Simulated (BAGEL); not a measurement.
# [H2S3]− at 6 levels

We compute a comparison of 6 runs (UHF/STO-3G, UHF/3-21G, ROHF/6-31G*, UHF/6-31G*, ROHF/6-311+G**, UHF/6-311+G**) of [H2S3]−. 

Program for the calculation: BAGEL 1.2.2.

10 further runs of the same task are left out: 10 set aside as unsound or not needed.

**1. The structure to begin with**

The species is [H2S3]− (5 atoms), meant as a doublet with charge -1. The coordinates come from a GFN2-xTB relaxation. That shape belongs to the parent species and isn't relaxed for this state.

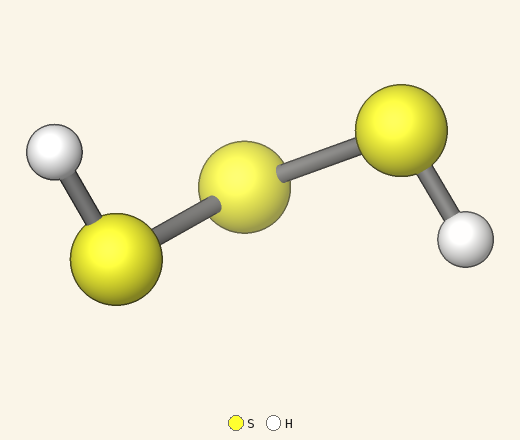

The structure, seen from a chosen angle (sulfur yellow, hydrogen white).

**2. The energy at UHF/STO-3G (density fitting with qzvpp-jkfit) (run 1)**

The input, hf.json:

```json
{ "bagel": [

{
  "title": "molecule",
  "basis": "sto-3g",
  "df_basis": "qzvpp-jkfit",
  "angstrom": "true",
  "geometry": [
    { "atom": "S", "xyz": [    0.623850,    0.138460,    1.545950 ] },
    { "atom": "S", "xyz": [    0.177730,    0.953140,   -0.282180 ] },
    { "atom": "S", "xyz": [   -0.690650,   -0.503070,   -1.435750 ] },
    { "atom": "H", "xyz": [    1.854960,   -0.303010,    1.262950 ] },
    { "atom": "H", "xyz": [   -1.965890,   -0.285520,   -1.090980 ] }
  ]
},
{
  "title": "uhf",
  "charge": -1,
  "nopen": 1
},
{
  "title": "print",
  "file": "orbitals.molden",
  "orbitals": "true"
}

]}
```

On the command line:

```
BAGEL_NUM_THREADS=1 BAGEL hf.json > hf.out
```

Output:

```text
* using 1 threads per process

  ===============================================================
  ===============================================================

  *** Geometry ***

  { "atom" : "S", "xyz" : [      1.178906,      0.261651,      2.921422 ] },
  { "atom" : "S", "xyz" : [      0.335861,      1.801174,     -0.533243 ] },
  { "atom" : "S", "xyz" : [     -1.305139,     -0.950665,     -2.713174 ] },
  { "atom" : "H", "xyz" : [      3.505366,     -0.572606,      2.386630 ] },
  { "atom" : "H", "xyz" : [     -3.714994,     -0.539555,     -2.061653 ] },

  Number of auxiliary basis functions:      420

  Since a DF basis is specified, we compute 2- and 3-index integrals:
    o Being stored without compression. Storage requirement is 0.003 GB

  Number of basis functions:       29
  Number of electrons      :       50

    * METHOD: MOLECULE                             0.10

  *** Open-shell HF ***

  === Nuclear Repulsion ===
   196.7418455583

      * DIIS with orbital gradients will be used.

  === UHF iteration (sto-3g) ===
      0      -1180.33800100          0.02024173           0.04
      1      -1180.38645588          0.00298120           0.04
      2      -1180.38821887          0.00068302           0.04
[... 9 lines of this table left out ...]
     12      -1180.38869446          0.00000000           0.04
    * SCF iteration converged.

    * S^2 (UHF) is 0.7677

    * Permanent dipole moment:
           (   -0.035008,    -0.182450,     0.053723) a.u.

    * METHOD: UHF                                  0.53

    * METHOD: PRINT                                0.00

  ===============================================================
```

It took 0.8 s on 1 thread of Arm Neoverse V2, shared host.

**3. The energy at UHF/3-21G (density fitting with qzvpp-jkfit) (run 2)**

The input, job.json:

```json
{ "bagel" : [

{
  "title" : "molecule",
  "basis" : "3-21g",
  "df_basis" : "qzvpp-jkfit",
  "angstrom" : "true",
  "geometry" : [
    { "atom" : "S", "xyz" : [    0.623850,    0.138460,    1.545950 ] },
    { "atom" : "S", "xyz" : [    0.177730,    0.953140,   -0.282180 ] },
    { "atom" : "S", "xyz" : [   -0.690650,   -0.503070,   -1.435750 ] },
    { "atom" : "H", "xyz" : [    1.854960,   -0.303010,    1.262950 ] },
    { "atom" : "H", "xyz" : [   -1.965890,   -0.285520,   -1.090980 ] }
  ]
},
{
  "title" : "uhf",
  "charge" : -1,
  "nopen" : 1
},
{
  "title" : "print",
  "file" : "orbitals.molden",
  "orbitals" : "true"
}

]}
```

On the command line:

```
BAGEL_NUM_THREADS=1 BAGEL job.json > job.out
```

Output:

```text
* using 1 threads per process

  ===============================================================
  ===============================================================

  *** Geometry ***

  { "atom" : "S", "xyz" : [      1.178906,      0.261651,      2.921422 ] },
  { "atom" : "S", "xyz" : [      0.335861,      1.801174,     -0.533243 ] },
  { "atom" : "S", "xyz" : [     -1.305139,     -0.950665,     -2.713174 ] },
  { "atom" : "H", "xyz" : [      3.505366,     -0.572606,      2.386630 ] },
  { "atom" : "H", "xyz" : [     -3.714994,     -0.539555,     -2.061653 ] },

  Number of auxiliary basis functions:      420

  Since a DF basis is specified, we compute 2- and 3-index integrals:
    o Being stored without compression. Storage requirement is 0.006 GB

  Number of basis functions:       43
  Number of electrons      :       50

    * METHOD: MOLECULE                             0.11

  *** Open-shell HF ***

  === Nuclear Repulsion ===
   196.7418455583

      * DIIS with orbital gradients will be used.

  === UHF iteration (3-21g) ===
      0      -1187.70785266          0.02032856           0.06
      1      -1187.74737112          0.00367875           0.06
      2      -1187.75032261          0.00133682           0.06
[... 14 lines of this table left out ...]
     17      -1187.75094658          0.00000001           0.06
    * SCF iteration converged.

    * S^2 (UHF) is 0.7693

    * Permanent dipole moment:
           (    0.008609,     0.046616,    -0.013025) a.u.

    * METHOD: UHF                                  1.10

    * METHOD: PRINT                                0.00

  ===============================================================
```

Wall time 1.4 s (1 thread of Arm Neoverse V2, shared host).

Runs 3 to 5 aren't shown in full; the table further down has their settings and results.

**4. A single-point energy at UHF/6-311+G(d,p) (density fitting with qzvpp-jkfit) (run 6)**

The input, job.json:

```json
{ "bagel" : [

{
  "title" : "molecule",
  "basis" : "6-311+gss.json",
  "df_basis" : "qzvpp-jkfit",
  "angstrom" : "true",
  "geometry" : [
    { "atom" : "S", "xyz" : [       0.623850,       0.138460,       1.545950 ] },
    { "atom" : "S", "xyz" : [       0.177730,       0.953140,      -0.282180 ] },
    { "atom" : "S", "xyz" : [      -0.690650,      -0.503070,      -1.435750 ] },
    { "atom" : "H", "xyz" : [       1.854960,      -0.303010,       1.262950 ] },
    { "atom" : "H", "xyz" : [      -1.965890,      -0.285520,      -1.090980 ] }
  ]
},

{ "title" : "uhf", "charge" : -1, "nopen" : 1 },

{ "title" : "print", "file" : "orbitals.molden", "orbitals" : "true" }

]}
```

The basis set 6-311+G** is read from a file made from the Basis Set Exchange's data (not shown).

On the command line:

```
BAGEL_NUM_THREADS=1 BAGEL job.json > job.out
```

Output:

```text
* using 1 threads per process

  ===============================================================
  ===============================================================

  *** Geometry ***

  { "atom" : "S", "xyz" : [      1.178906,      0.261651,      2.921422 ] },
  { "atom" : "S", "xyz" : [      0.335861,      1.801174,     -0.533243 ] },
  { "atom" : "S", "xyz" : [     -1.305139,     -0.950665,     -2.713174 ] },
  { "atom" : "H", "xyz" : [      3.505366,     -0.572606,      2.386630 ] },
  { "atom" : "H", "xyz" : [     -3.714994,     -0.539555,     -2.061653 ] },

  Number of auxiliary basis functions:      420

  Since a DF basis is specified, we compute 2- and 3-index integrals:
    o Being stored without compression. Storage requirement is 0.035 GB

  Number of basis functions:      102
  Number of electrons      :       50

    * METHOD: MOLECULE                             0.15

  *** Open-shell HF ***

  === Nuclear Repulsion ===
   196.7418455583

      * DIIS with orbital gradients will be used.

  === UHF iteration (6-311+gss.json) ===
      0      -1193.62640996          0.01884073           0.16
      1      -1193.70329462          0.00994567           0.16
      2      -1193.71639109          0.00458440           0.16
[... 21 lines of this table left out ...]
     24      -1193.72109926          0.00000001           0.16
    * SCF iteration converged.

    * S^2 (UHF) is 0.7698

    * Permanent dipole moment:
           (    0.021688,     0.118649,    -0.036700) a.u.

    * METHOD: UHF                                  4.17

    * METHOD: PRINT                                0.02

  ===============================================================
```

It took 4.5 s on 1 thread of Arm Neoverse V2, shared host; peak memory 0.12 GiB.

**5. Overview of the runs**

| run | level | energy (Eh) | ⟨S²⟩ | wall time |
| --- | --- | --- | --- | --- |
| 1 | UHF/STO-3G (density fitting with qzvpp-jkfit) | -1180.388694 | 0.768 | 0.8 s |
| 2 | UHF/3-21G (density fitting with qzvpp-jkfit) | -1187.750947 | 0.769 | 1.4 s |
| 3 | ROHF/6-31G* (density fitting with qzvpp-jkfit, spherical functions) | -1193.619654 | 0.750 | 2 s |
| 4 | UHF/6-31G* (density fitting with qzvpp-jkfit, spherical functions) | -1193.624729 | 0.775 | 2.1 s |
| 5 | ROHF/6-311+G** (density fitting with qzvpp-jkfit) | -1193.717282 | 0.750 | 5.1 s |
| 6 | UHF/6-311+G** (density fitting with qzvpp-jkfit) | -1193.721099 | 0.770 | 4.5 s |

**6. Results**

```
           quantity           value
run 6: total energy  -1193.72110 Eh
        run 6: ⟨S²⟩           0.770
```

**Reading.** In run 1 the basis is minimal, so the values are rough. All runs together took 16 s, the longest 5.1 s.
